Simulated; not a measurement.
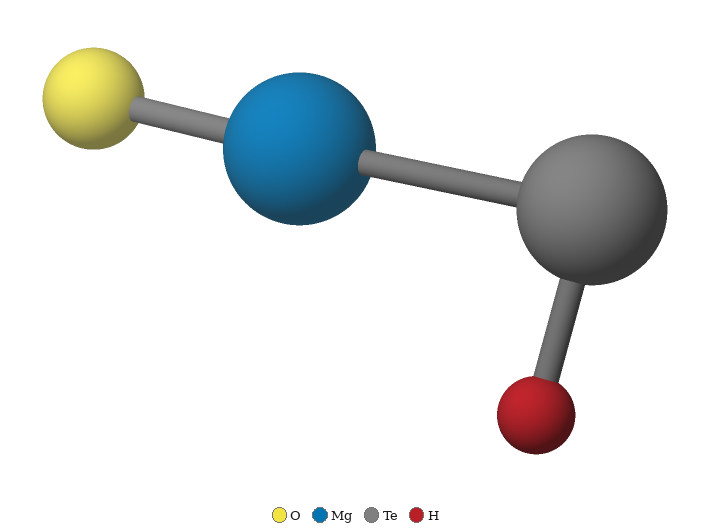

Charge 0, doublet. Geometry: atoms displaced at random (about 0.02 Å) from a stationary point of PBE0-D4. Method: UKS r2SCAN-D4/def2-TZVPP, core potentials on Te.

Predict the main results.

The species is HMgOTe (`[O][Mg][TeH]`).
- dipole moment: 1.09 D
- ⟨S²⟩ of the determinant: 0.755

The r2SCAN-D4/def2-TZVPP run behind this (4 atoms in its input) took 29 s of wall time on 2 threads (processor not recorded). The program was a development build.
